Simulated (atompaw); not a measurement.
**C: pseudopotential generation**

Carbon (C, Z = 6), core [He], reference valence 2s2 2p2, valence charge 4. Level asked for: PAW (atompaw) potential, PBE, scalar-relativistic, made with atompaw 4.2.0.5.

The input:
```
C 6
GGA-PBE scalarrelativistic loggrid 1500 logderivrange -3 5 201
2 2 0 0 0 0
2 1 2
0 0 0
c
v
v
2
3.00 2.20 2.00 3.00
y
1.9
n
y
2.2
n
y
0.05
y
2.8
n
modrrkj vanderbiltortho besselshape
bessel
3.00
3.00
3.00
3.00
3.00
3.00
```

The lines that ask for output files, and the closing END, are left off the end of the input.

Run as:
```bash
atompaw < C.input > C.log
```

Log:
```
 Completed calculations for C (AE)

 Exchange-correlation type: GGA, Perdew-Burke-Ernzerhof

 Radial integration grid is logarithmic
 r0 =   1.2320561E-03 h =   7.3923368E-03   n =      1500 rmax =   8.0000000E+01

 Scalar relativistic calculation

 AEatom converged in  29 iterations
   nz     =   6.00
   delta  =       9.256808148610E-17

 All Electron Orbital energies:
  n  l      occupancy      energy
  1  0      2.0000000E+00 -2.0093082E+01
  2  0      2.0000000E+00 -1.0106695E+00
  2  1      2.0000000E+00 -3.8847583E-01

 Total energy
   Total                    :      -75.52962648694758

 ---
 Completed calculations for C (SC)

 Exchange-correlation type: GGA, Perdew-Burke-Ernzerhof

 Radial integration grid is logarithmic
 r0 =   1.2320561E-03 h =   7.3923368E-03   n =      1500 rmax =   8.0000000E+01

 Scalar relativistic calculation

 SCatom converged in   1 iterations
   nz     =   6.00
   delta  =       2.165560395065E-17

 Valence Electron Orbital energies:
  n  l      occupancy      energy
   2  0      2.0000000E+00 -1.0106695E+00
   2  1      2.0000000E+00 -3.8847583E-01

 Total energy
   Total                    :      -75.52962648798879
   Valence                  :      -17.76542050414087

 PAW parameters:
       lmax =            2
         rc =    3.0024668247244426
        irc =         1056
   rc_shape =    2.2007686153889439
    rc_vloc =    1.9990055261930586
    rc_core =    3.0024668247244426
   Vloc: truncated form - Vps(r)=A.sin(qr)/r for r<rc
   Projector type: modified RKKJ projectors + Vanderbilt ortho.
   Bessel compensation charge shape zeroed at   2.2008E+00

 Number of basis functions     6
 No.   n  nodes  l      Energy         Cp coeff         Occ
  1    2    1    0   -0.1010670E+01  0.9980379E+00  0.2000000E+01
  2  999    2    0    0.1900000E+01 -0.5735587E+01  0.0000000E+00
  3    2    0    1   -0.3884758E+00  0.3468801E+01  0.2000000E+01
  4  999    1    1    0.2200000E+01  0.1788185E+00  0.0000000E+00
  5  999    0    2    0.5000000E-01  0.5515702E+02  0.0000000E+00
  6  999    1    2    0.2800000E+01  0.4789997E+00  0.0000000E+00

 Eigenvalues of overlap operator (in the basis of projectors):
    1       -3.87263260E+00
    2        2.88666649E-01
    3        3.14931374E-01
    4        2.56140403E+00
    5        6.46639778E+00
    6        9.08714818E+00

The overlap operator has at least one negative eigenvalue!
It might be not positive definite...
Program is stopping.
This probably means that your projectors are too similar
or that your PAW basis is incomplete.
Advice: try to change your input parameters (f.i. : reference energies).
```

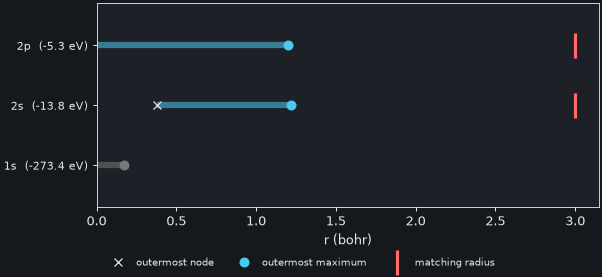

*Outer shells of the all-electron reference atom: each bar runs from the outermost node (or the nucleus) to the outermost maximum of u(r); the tick is the radius chosen for the pseudo-wave. Shells without a tick have no pseudo-wave of their own. Levels, nodes and maxima are from ld1.x, scalar-relativistic.*

- Radii against the shells: 2s: 3.00 bohr, outside the maximum; 2p: 3.00 bohr, outside the maximum.

What the run reported:

| quantity | value |
| --- | --- |
| outcome | ended with an error |
| hardware | 1 CPU thread, shared host |
| wall time | 1.2 s |

What went wrong:

The generator stopped with the message “atompaw: The overlap operator has at least one negative eigenvalue!”. In words: the overlap operator built from these waves and projectors is not positive definite.
